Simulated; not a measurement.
# Structure: NbSi₂N₄ monolayer

NbSi₂N₄ monolayer; a = 2.950 Å in the plane. This is the relaxed structure, by PBE with D3(BJ) dispersion.

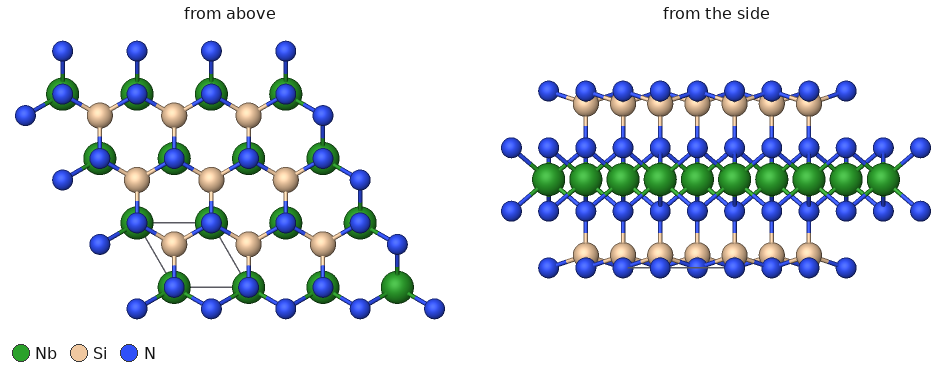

From bottom to top the planes hold N, Si, N, Nb, N, Si, N, and the layer measures 7.02 Å from the lowest to the highest nuclei. Each Nb has six N neighbours, 2.12 Å away, at the corners of a trigonal prism. Each Si has four N neighbours, 1.75–1.78 Å away, at the corners of a tetrahedron. Seen from above, the lower neighbours of Nb hide right under the upper ones, as in any trigonal prism that stands upright.

Run time: 2.7 min on 2 threads of Intel Xeon Platinum 8559C (Emerald Rapids), shared host (cell relaxation, PBE-D3(BJ), spin-polarised, NbSi2N4, 7 atoms, k-mesh 12×12×1, cutoff 420 eV).
